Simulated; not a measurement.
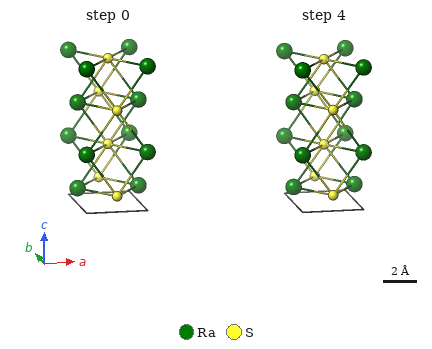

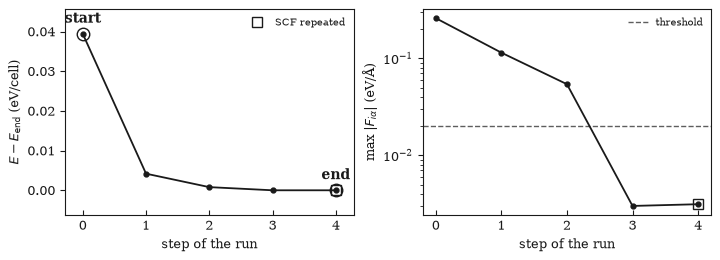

First and last geometry of a relaxation of a slab of composition RaS (cut from the Pm-3m phase), with the history of the run. The picture is a ball-and-stick view of the cell of the calculation, outlined in the plane, without the vacuum, seen slightly off an axis.

The slab is the (1 1 0) face of RaS.

The calculation used DFT PBEsol, scalar-relativistic, plane waves, PAW.

Input
```yaml
crystal:
  lattice:
    - [3.8705007227, 0.0, 0.0]
    - [0.0, 5.4737146152, 0.0]
    - [0.0, 0.0, 23.2105719228]
  atoms:
    - { symbol: Ra, position: [0.0, 0.5, 0.3231286168] }
    - { symbol: S, position: [0.5, 0.0, 0.3231286168] }
    - { symbol: Ra, position: [0.0, 0.0, 0.4410428723] }
    - { symbol: S, position: [0.5, 0.5, 0.4410428723] }
    - { symbol: Ra, position: [0.0, 0.5, 0.5589571277] }
    - { symbol: S, position: [0.5, 0.0, 0.5589571277] }
    - { symbol: Ra, position: [0.0, 0.0, 0.6768713832] }
    - { symbol: S, position: [0.5, 0.5, 0.6768713832] }
basis:
  ecutwfc: 600
  ecutrho_ratio: 5
kpoints:
  mp_grid: { grid: [7, 5, 1] }
hamiltonian:
  xc: pbesol
scf:
  occupations: { method: gaussian, width: 0.05 }
output:
  forces: true
  eigenvalues: true
  write_density: true
  write_potential: true
  elf: true
  volumetric_format: npy
relax:
  adjacent_minimum: "off"
  f_tol: 0.02
  max_steps: 60
efield:
  axis: 3
  dipole_correction: true
  ramp_width: 0.04
```

Run as
```bash
dft run input.yaml --threads 2 --pin off --max-ram 4096MiB --backend cpu --events-out ev --progress --plain --runs-dir out
```

### Did the run converge, and what did it change?

It converged. The largest moves relative to the structure's centre, 0.074 Å, are those of Ra1 and Ra7. Ra7 goes along the normal (−c). By element the largest moves are Ra 0.074 Å, S 0.064 Å. The cell stays as it was. Some distances before and after: Ra1–S4 3.352 → 3.260 Å, Ra5–S8 3.352 → 3.282 Å, Ra3–S6 3.352 → 3.402 Å. Bond angles that change, for instance: S4–Ra1–S4 70.5° → 72.8°. After 3 accepted moves (4 points after the start) the energy has fallen by 39.4 meV per cell of the calculation. The largest force component goes from 0.26 to 0.0031 eV/Å. 1 step only repeated the SCF at the same geometry. Cost: 4 min on 2 threads of Arm Neoverse V1, on a shared host, peak memory 1.9 GiB.
